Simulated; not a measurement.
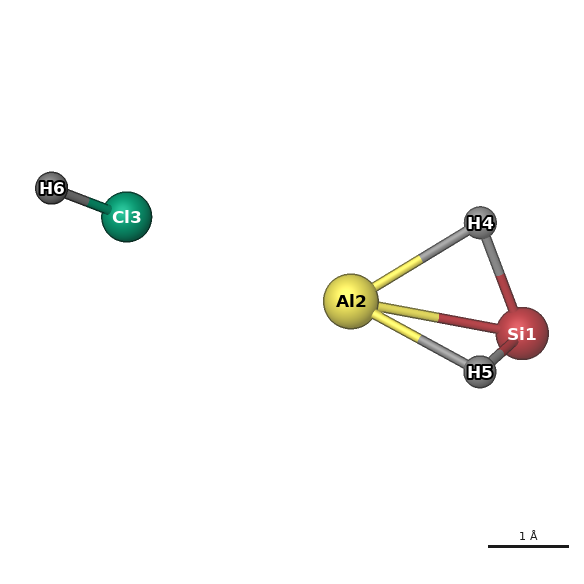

Numbered structure. State: charge −1, singlet. The computed structure is the end point of a PBE0-D4/def2-TZVPD optimisation. No frequency run is at hand to confirm it as a minimum.

**What is the geometry at Al2?**

Al2 has 3 neighbours (Si1 at 2.37, H4 at 1.94, H5 at 1.94 Å); the arrangement is trigonal pyramidal.

**Describe the coordination of atom 1.**

Si1 has 3 neighbours (Al2 at 2.37, H4 at 1.60, H5 at 1.60 Å); the arrangement is trigonal pyramidal.

The PBE0-D4/def2-TZVPD run behind this (6 atoms in its input) needed 74 s on 2 threads of Arm Neoverse V1. The host was shared, and the program was a development build.
